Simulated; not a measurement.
## HfO2 (model cell, started as CdI2 type): modes against epitaxial strain

Aim: how strain in the plane moves the zone-centre modes, gap and dielectric response of HfO2 (model cell, started as CdI2 type).

Method: DFT PBEsol, scalar-relativistic, plane waves, PAW.

The structure was built from a prototype and need not be the compound's stable phase.

## Step 1: Starting point

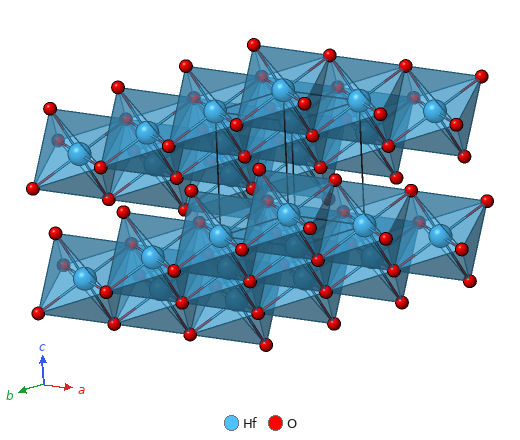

Start, viewed from a free direction; hafnium blue, oxygen red. 2×3×1 cells are drawn. Some periodic images of atoms are drawn too.

## Step 2: Rough relaxation

The start is far from rest, so a relaxation with loose tolerances brings it close first.

File input.yaml:

```yaml
crystal:
  lattice:
    - [3.0595, 0.0, 0.0]
    - [-1.52975, 2.6496, 0.0]
    - [0.0, 0.0, 4.95639]
  atoms:
    - { symbol: Hf, position: [0.0, 0.0, 0.0] }
    - { symbol: O, position: [0.333333, 0.666667, 0.25] }
    - { symbol: O, position: [0.666667, 0.333333, 0.75] }
kpoints:
  mp_grid: { grid: [9, 9, 4] }
hamiltonian:
  xc: pbesol
scf:
  occupations: { method: gaussian, width: 0.1 }
output:
  forces: true
  stress: true
  eigenvalues: true
relax:
  adjacent_minimum: "off"
  f_tol: 0.05
  max_steps: 80
  cell: { stress_tol: 0.5 }
```

On the command line:

```
$ dft run input.yaml --threads 8 --pin off --max-ram 14336MiB --backend cpu --events-out ev --progress --plain --runs-dir out
```

Numbers of over 12 decimals in the logs are rounded to 6 here.

The program printed:

```text
[...]
F+E_penalty+E_count = -16724.46114882 eV   max|allowed force component| = 1.854e-3 eV/Å   (the final SCF, on the basis selected at the relaxed cell)
  cell:  # Å, volume = 44.3003 Å³
    - [3.218758, 0, 0]
    - [-1.609379, 2.787526, 4.728793158714534e-18]
    - [0, 8.845758693836835e-18, 4.937414]
  atoms:
    - { symbol: Hf, position: [0, 0, 0.0] }
    - { symbol: O, position: [0.333333, 0.666667, 0.195408] }
    - { symbol: O, position: [0.666667, 0.333333, 0.804592] }
[key lines of the parts left out:]
SCF converged after 6 iterations
Free energy (F): -16724.461149 eV
Fermi energy:    11.227991 eV
P = ⅓ Tr σ = 0.1575 GPa (1.575 kbar)
```

Wall time 16 s (8 threads of Arm Neoverse N1, shared host); peak memory 0.39 GiB.

Step by step:

| step | energy less that of the first step (eV) | largest force component (eV/Å) | pressure (GPa) | volume (Å³) |
| --- | --- | --- | --- | --- |
| 1 | 0.0000 | 3.5704 | -6.31 | 40.18 |
| 2 | -1.0018 | 0.5709 | -0.71 | 42.17 |
| 3 | -1.0227 | 0.0427 | 0.66 | 43.69 |
| 4 | -1.0219 | 0.0259 | -0.43 | 43.92 |
| 5 | -1.0225 | 0.0004 | 0.00 | 43.82 |
| 6* | -1.0513 | 0.0062 | 0.93 | 43.82 |
| 7 | -1.0505 | 0.0020 | 0.13 | 44.30 |
| 8* | -1.0527 | 0.0019 | 0.16 | 44.30 |

Relaxation steps marked * repeat the geometry before them on a plane-wave basis chosen anew for their cell, so energy and pressure can jump there.

The run keeps the 12 symmetry operations that it works with, so distortions that break them were not tested.

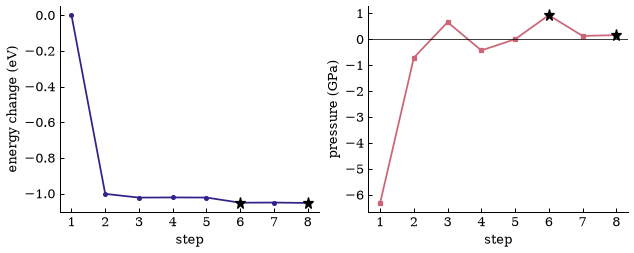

Energy and pressure along the relaxation. Stars mark steps on a basis chosen anew.

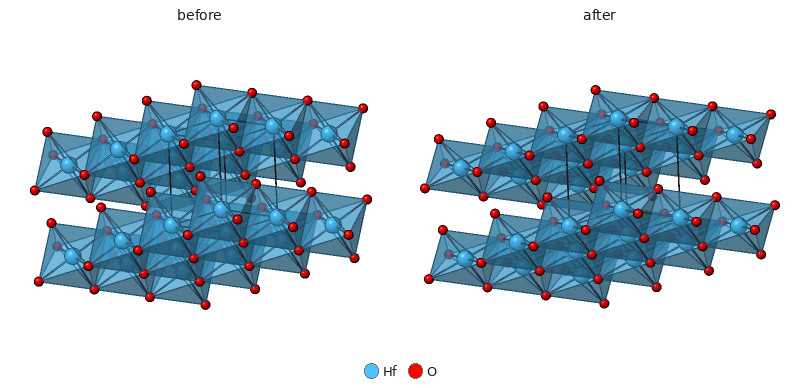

The structure before and after the relaxation, drawn at the same scale.

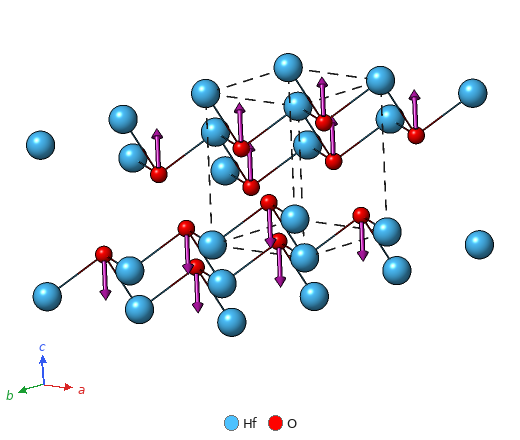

Displacements in the relaxation, exaggerated, measured against the changing cell; the longest in the cell stands for 0.27 Å. Bonds to atoms that aren't drawn are left out. 2×3×1 cells are drawn. Some periodic images of atoms are drawn too.

| conventional cell, symmetrised | before | after | change |
| --- | --- | --- | --- |
| a (Å) | 3.059 | 3.219 | +5.2 % |
| b (Å) | 3.059 | 3.219 | +5.2 % |
| c (Å) | 4.956 | 4.937 | -0.4 % |
| volume (Å³/atom) | 13.39 | 14.77 | +10.3 % |

The atoms that moved most (Å, as changes of fractional coordinates times the final cell):

| atom | dx | dy | dz | length |
| --- | --- | --- | --- | --- |
| O3 | 0.000 | 0.000 | 0.270 | 0.270 |
| O2 | 0.000 | 0.000 | -0.270 | 0.270 |

Final coordinates:

```xyz
3
Lattice="3.2188 0.0000 0.0000 -1.6094 2.7875 0.0000 0.0000 0.0000 4.9374" Properties=species:S:1:pos:R:3 pbc="T T T"
Hf    0.0000    0.0000    0.0000
O     0.0000    1.8584    0.9648
O     1.6094    0.9292    3.9726
```

A gap read on the k-mesh alone can miss the band edges.

This step gave:

```
pressure           : 0.1575 GPa
gap on the k-mesh  : 4.690 eV
volume per atom    : 14.77 Å³
direct gap on mesh : 4.980 eV
```

In this step the volume went from 13.39 to 14.77 Å³/atom.

## Step 3: Bringing the structure to rest

Harmonic phonons are second derivatives at a point where the forces vanish, and they are wanted at zero stress, so atoms and cell are relaxed first.

File input.yaml:

```yaml
crystal:
  lattice:
    - [3.2187576539, 0.0, 0.0]
    - [-1.609378827, 2.7875258969, 0.0]
    - [0.0, 0.0, 4.9374144867]
  atoms:
    - { symbol: Hf, position: [0.0, 0.0, 0.0] }
    - { symbol: O, position: [0.3333333333, 0.6666666667, 0.1954076642] }
    - { symbol: O, position: [0.6666666667, 0.3333333333, 0.8045923358] }
kpoints:
  mp_grid: { grid: [9, 9, 4] }
hamiltonian:
  xc: pbesol
scf:
  occupations: { method: gaussian, width: 0.02 }
output:
  forces: true
  stress: true
  eigenvalues: true
  write_density: true
  write_potential: true
  elf: true
  volumetric_format: npy
relax:
  adjacent_minimum: "off"
  f_tol: 0.005
  max_steps: 80
  cell: { stress_tol: 0.05 }
```

The program printed:

```text
[...]
Crystal: 3 atoms, lattice volume = 44.300 Å³
Basis set: ecut = 420 eV, 881 PW (Γ), exchange–correlation on 48×48×72 points (8 copies of the dense FFT grid, shifted against one another)
Bands: 23, of which v1, the nominal top of the filled ones, is band 19 counted from 1 (18 counted from 0)
Symmetry: 12 space group operations
[...]
k-points: 43 of 324
[...]
SCF iter   1: F=—  HF=-16724.483978 eV  |F-HF|=—  |Δ(HF+E_count)|=         —  Δρ=1.58e-2  dr2=9.57e-2  ethr=1.77e-3  ⟨swp⟩=5.9  Hψ=3930  notcnv=0
[...]
SCF iter   7: F=-16724.461149 eV  HF=-16724.461149 eV  |F-HF|=2.55e-8  |Δ(HF+E_count)|=   2.41e-7  Δρ=5.87e-6  dr2=1.47e-8  ethr=2.63e-10  ⟨swp⟩=10.5  Hψ=7691  notcnv=0
SCF 1 converged in 7 iterations: F = -16724.461149 eV  dr2 = 1.47e-8
[...]
relax step   1: F+E_penalty+E_count = -16724.46114882 eV  Δ(F+E_penalty+E_count) = +0.000e0 eV  max|allowed force component| = 1.864e-3 eV/Å  Δτ_max = 0.0000 Å  P = +0.157 GPa  Ω = 44.300 Å³  (7 SCF iters, dr2 threshold 1.00e-7 eV, accepted)
Crystal: 3 atoms, lattice volume = 44.586 Å³
[...]
SCF iter   6: F=-16724.460261 eV  HF=-16724.460261 eV  |F-HF|=1.11e-7  |Δ(HF+E_count)|=   4.32e-7  Δρ=1.31e-5  dr2=5.76e-8  ethr=3.65e-10  ⟨swp⟩=10.4  Hψ=8027  notcnv=0
SCF 2 converged in 6 iterations: F = -16724.460261 eV  dr2 = 5.76e-8
  Residual-converged pass: ⟨swp⟩=1.0  Hψ=1161  notcnv=0  max |occ|·‖R‖ = 7.0e-9 eV (tolerance 1.0e-8 eV)  dr2=5.76e-8  dr2_onsite=1.08e-8  max |Δocc| = 0.0e0
relax step   2: F+E_penalty+E_count = -16724.46026143 eV  Δ(F+E_penalty+E_count) = +8.874e-4 eV  max|allowed force component| = 8.162e-3 eV/Å  Δτ_max = 0.0065 Å  P = -0.000 GPa  Ω = 44.586 Å³  energy of the carried Pulay correction = -1.165e-3 eV  (6 SCF iters, dr2 threshold 1.39e-7 eV, accepted)
Crystal: 3 atoms, lattice volume = 44.845 Å³
[...]
SCF iter   6: F=-16724.459355 eV  HF=-16724.459355 eV  |F-HF|=8.85e-8  |Δ(HF+E_count)|=   2.74e-7  Δρ=1.18e-5  dr2=4.91e-8  ethr=2.25e-10  ⟨swp⟩=10.2  Hψ=7716  notcnv=0
SCF 3 converged in 6 iterations: F = -16724.459355 eV  dr2 = 4.91e-8
[...]
relax step   3: F+E_penalty+E_count = -16724.45935473 eV  Δ(F+E_penalty+E_count) = +9.067e-4 eV  max|allowed force component| = 2.598e-3 eV/Å  Δτ_max = 0.0050 Å  P = -0.010 GPa  Ω = 44.845 Å³  energy of the carried Pulay correction = -2.210e-3 eV  (6 SCF iters, dr2 threshold 8.55e-8 eV, accepted)
[... from here on, the SCF cycles and remarks between the steps are left out ...]
relax step   4: F+E_penalty+E_count = -16724.46186925 eV  Δ(F+E_penalty+E_count) = -2.515e-3 eV  max|allowed force component| = 2.751e-3 eV/Å  Δτ_max = 0.0000 Å  P = +0.085 GPa  Ω = 44.845 Å³  stress off target by 1.48e-1 GPa  SCF on the basis re-selected at this cell (its energy is not comparable with the rows above)  (8 SCF iters)
relax step   5: F+E_penalty+E_count = -16724.46062649 eV  Δ(F+E_penalty+E_count) = +1.243e-3 eV  max|allowed force component| = 2.784e-3 eV/Å  Δτ_max = 0.0078 Å  P = +0.056 GPa  Ω = 45.205 Å³  energy of the carried Pulay correction = -1.484e-3 eV  (7 SCF iters, dr2 threshold 5.45e-8 eV, accepted)
relax step   6: F+E_penalty+E_count = -16724.45998109 eV  Δ(F+E_penalty+E_count) = +6.454e-4 eV  max|allowed force component| = 3.388e-2 eV/Å  Δτ_max = 0.0008 Å  P = -0.233 GPa  Ω = 45.347 Å³  energy of the carried Pulay correction = -2.086e-3 eV  (7 SCF iters, dr2 threshold 1.16e-8 eV, rejected (line search))
relax step   7: F+E_penalty+E_count = -16724.46035994 eV  Δ(F+E_penalty+E_count) = +2.665e-4 eV  max|allowed force component| = 2.264e-4 eV/Å  Δτ_max = 0.0012 Å  P = +0.009 GPa  Ω = 45.272 Å³  energy of the carried Pulay correction = -1.767e-3 eV  (9 SCF iters, accepted)
relax step   8: F+E_penalty+E_count = -16724.45997966 eV  Δ(F+E_penalty+E_count) = +3.803e-4 eV  max|allowed force component| = 1.460e-4 eV/Å  Δτ_max = 0.0019 Å  P = +0.001 GPa  Ω = 45.363 Å³  energy of the carried Pulay correction = -2.155e-3 eV  (8 SCF iters, accepted)
relax step   9: F+E_penalty+E_count = -16724.46226804 eV  Δ(F+E_penalty+E_count) = -2.288e-3 eV  max|allowed force component| = 2.852e-5 eV/Å  Δτ_max = 0.0000 Å  P = +0.043 GPa  Ω = 45.363 Å³  stress off target by 1.14e-1 GPa  SCF on the basis re-selected at this cell (its energy is not comparable with the rows above)  (6 SCF iters)
relax step  10: F+E_penalty+E_count = -16724.46099492 eV  Δ(F+E_penalty+E_count) = +1.273e-3 eV  max|allowed force component| = 1.027e-3 eV/Å  Δτ_max = 0.0070 Å  P = +0.024 GPa  Ω = 45.703 Å³  energy of the carried Pulay correction = -1.422e-3 eV  (7 SCF iters, dr2 threshold 3.23e-8 eV, accepted)
relax step  11: F+E_penalty+E_count = -16724.46055556 eV  Δ(F+E_penalty+E_count) = +4.394e-4 eV  max|allowed force component| = 4.985e-4 eV/Å  Δτ_max = 0.0021 Å  P = +0.000 GPa  Ω = 45.806 Å³  energy of the carried Pulay correction = -1.870e-3 eV  (9 SCF iters, accepted)
relax step  12: F+E_penalty+E_count = -16724.46249712 eV  Δ(F+E_penalty+E_count) = -1.942e-3 eV  max|allowed force component| = 4.079e-4 eV/Å  Δτ_max = 0.0000 Å  P = +0.018 GPa  Ω = 45.806 Å³  stress off target by 7.47e-2 GPa  SCF on the basis re-selected at this cell (its energy is not comparable with the rows above)  (6 SCF iters)
relax step  13: F+E_penalty+E_count = -16724.46142817 eV  Δ(F+E_penalty+E_count) = +1.069e-3 eV  max|allowed force component| = 1.715e-3 eV/Å  Δτ_max = 0.0055 Å  P = +0.006 GPa  Ω = 46.082 Å³  energy of the carried Pulay correction = -1.139e-3 eV  (7 SCF iters, dr2 threshold 1.39e-8 eV, accepted)
[...]
SCF iter   6: F=-16724.462655 eV  HF=-16724.462655 eV  |F-HF|=5.09e-11  |Δ(HF+E_count)|=  6.91e-10  Δρ=1.84e-7  dr2=2.38e-11  ethr=1.00e-12  ⟨swp⟩=5.3  Hψ=5694  notcnv=0
SCF 14 converged in 6 iterations: F = -16724.462655 eV  dr2 = 2.38e-11
relax step  14: F+E_penalty+E_count = -16724.46265549 eV  Δ(F+E_penalty+E_count) = -1.227e-3 eV  max|allowed force component| = 1.562e-3 eV/Å  Δτ_max = 0.0000 Å  P = +0.019 GPa  Ω = 46.082 Å³  stress off target by 4.51e-2 GPa  SCF on the basis re-selected at this cell (its energy is not comparable with the rows above)  (6 SCF iters)
[...]
SCF converged after 6 iterations
Free energy (F): -16724.462655 eV
[...]
Internal energy: -16724.462655 eV  (E = F + TS)
E sigma→0 (E₀):  -16724.462655 eV
Fermi energy:    10.586693 eV
[...]
--- Forces (eV/Å), atoms counted from 1 ---
  atom   1  Hf    -0.00000000    -0.00000000     0.00000000
  atom   2  O      0.00000000    -0.00000000    -0.00156197
  atom   3  O     -0.00000000     0.00000000     0.00156197
  max |Σ_I F_I| component: 6.94e-18 eV/Å
--- Stress (GPa, compression-positive) ---
        0.005737       0.000000      -0.000000
        0.000000       0.005737       0.000000
        0.000000       0.000000       0.045118
  P = ⅓ Tr σ = 0.0189 GPa (0.189 kbar)
--- Band table (eV; the first three rows and the last of 43) ---
  k-point 0: bands = [... 15 lower, 4.6022, 7.9104, 7.9921, 7.9921, 13.3582, 13.3582, 13.4580, 16.0331]
  k-point 1: bands = [... 15 lower, 4.8049, 7.5652, 7.9820, 7.9820, 13.3434, 13.3434, 13.8514, 16.1222]
  k-point 2: bands = [... 15 lower, 5.0573, 7.1844, 7.9718, 7.9718, 13.3287, 13.3287, 14.3059, 16.3247]
  k-point 42: bands = [... 15 lower, 5.2607, 7.0938, 7.0938, 7.4561, 13.4972, 14.7015, 14.7015, 18.5841]
--- Relaxed structure (10 steps of the walk, 9 accepted, 4 SCFs on fresh bases) ---
[...]
cell:  # Å, volume = 46.0819 Å³
    - [3.219159, 2.8871122666000684e-11, 0]
    - [-1.609580, 2.787874, 0]
    - [0, 0, 5.134702]
  atoms:
    - { symbol: Hf, position: [0, 0, -1.171141617169379e-19] }
    - { symbol: O, position: [0.333333, 0.666667, 0.187937] }
    - { symbol: O, position: [0.666667, 0.333333, 0.812063] }
```

Run time: 30 s. Hardware: 8 threads; peak memory 0.42 GiB.

The steps of the relaxation:

| step | energy less that of the first step (eV) | largest force component (eV/Å) | pressure (GPa) | volume (Å³) |
| --- | --- | --- | --- | --- |
| 1 | 0.0000 | 0.0019 | 0.16 | 44.30 |
| 2 | 0.0009 | 0.0082 | 0.00 | 44.59 |
| 3 | 0.0018 | 0.0026 | -0.01 | 44.85 |
| 4* | -0.0007 | 0.0028 | 0.09 | 44.85 |
| 5 | 0.0005 | 0.0028 | 0.06 | 45.20 |
| 6 | 0.0012 | 0.0339 | -0.23 | 45.35 |
| 7 | 0.0008 | 0.0002 | 0.01 | 45.27 |
| 8 | 0.0012 | 0.0001 | 0.00 | 45.36 |
| 9* | -0.0011 | 0.0000 | 0.04 | 45.36 |
| 10 | 0.0002 | 0.0010 | 0.02 | 45.70 |
| 11 | 0.0006 | 0.0005 | 0.00 | 45.81 |
| 12* | -0.0013 | 0.0004 | 0.02 | 45.81 |
| 13 | -0.0003 | 0.0017 | 0.01 | 46.08 |
| 14* | -0.0015 | 0.0016 | 0.02 | 46.08 |

Relaxation steps marked * repeat the geometry before them on a plane-wave basis chosen anew for their cell, so energy and pressure can jump there. Relaxation step 6 was tried and not accepted.

Forces are held to the 12 operations that the run works with; a distortion that breaks them can't arise in this run.

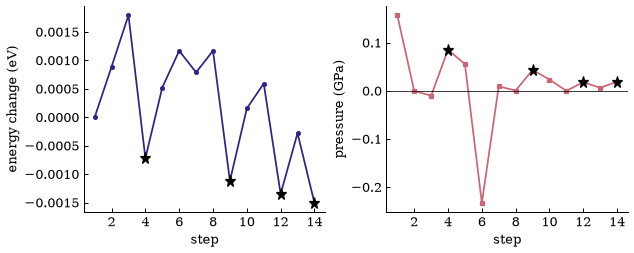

Energy and pressure along the relaxation. Stars mark steps on a basis chosen anew.

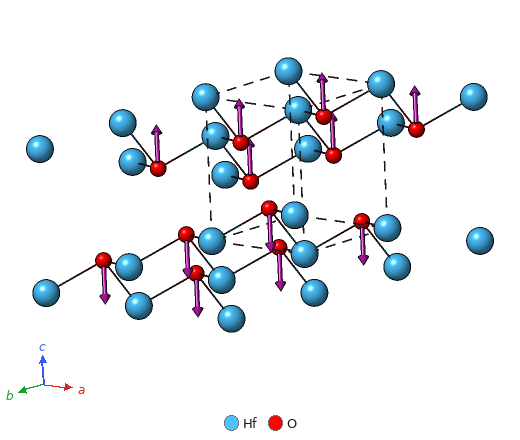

Displacements in the relaxation, exaggerated, measured against the changing cell; the longest in the cell stands for 0.04 Å. Bonds to atoms that aren't drawn are left out. 2×3×1 cells are drawn. Some periodic images of atoms are drawn too.

| conventional cell, symmetrised | before | after | change |
| --- | --- | --- | --- |
| a (Å) | 3.219 | 3.219 | +0.0 % |
| b (Å) | 3.219 | 3.219 | +0.0 % |
| c (Å) | 4.937 | 5.135 | +4.0 % |
| volume (Å³/atom) | 14.77 | 15.36 | +4.0 % |

The atoms that moved most (Å, as changes of fractional coordinates times the final cell):

| atom | dx | dy | dz | length |
| --- | --- | --- | --- | --- |
| O2 | 0.000 | 0.000 | -0.038 | 0.038 |
| O3 | 0.000 | 0.000 | 0.038 | 0.038 |

Final coordinates:

```cif
data_structure
_symmetry_space_group_name_H-M 'P 1'
_symmetry_Int_Tables_number 1
_cell_length_a 3.2192
_cell_length_b 3.2192
_cell_length_c 5.1347
_cell_angle_alpha 90.000
_cell_angle_beta 90.000
_cell_angle_gamma 120.000
_cell_volume 46.08
loop_
_atom_site_label
_atom_site_type_symbol
_atom_site_fract_x
_atom_site_fract_y
_atom_site_fract_z
_atom_site_occupancy
Hf1 Hf 0.00000 0.00000 0.00000 1
O2 O 0.33333 0.66667 0.18794 1
O3 O 0.66667 0.33333 0.81206 1
```

Numbers from this step:

| Property | Result |
| --- | --- |
| pressure | 0.01886 GPa |
| gap on the k-mesh | 4.768 eV |
| volume per atom | 15.36 Å³ |
| direct gap on mesh | 5.021 eV |

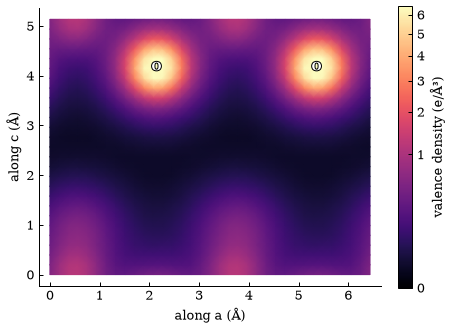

Valence density in the ac plane at fractional y = 0.333, with atoms of O within 0.2 Å of it. It is the smooth field of the valence electrons, not physical close to the nuclei. The colour scale is stretched toward low values.

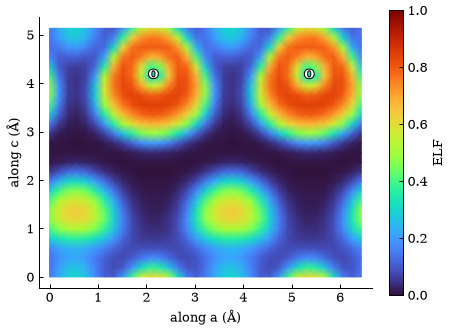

ELF in the ac plane at fractional y = 0.333, with atoms of O within 0.2 Å of it. It is the smooth field of the valence electrons, not physical close to the nuclei.

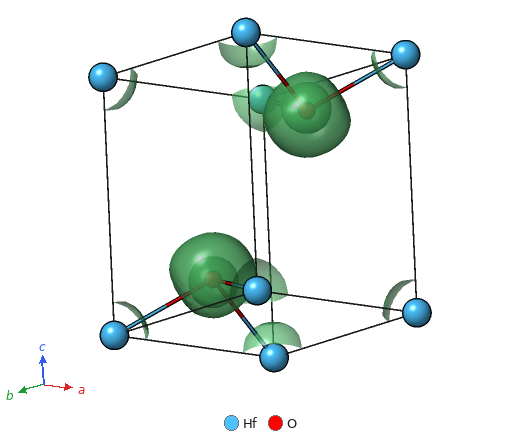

Surface of ELF = 0.78. Bonds to atoms that aren't drawn are left out.

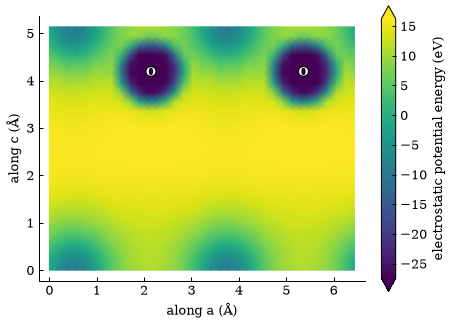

Electrostatic potential energy in the ac plane at fractional y = 0.333, with atoms of O within 0.2 Å of it. With pseudopotentials it is smooth inside the atoms' cores, unlike the true potential.

In this step the volume went from 14.77 to 15.36 Å³/atom.

(Part 1 of 3 ends here.)

[Logs are printed without paths, hosts, clocks, repeated set-up lines and the standing remarks that a program may print on its own settings, such as how far it seeks lower states.]

[Hosts, paths, dates, database ids (printed as entryN), source tags and the programs' standing remarks are cut or masked in the printed files.]
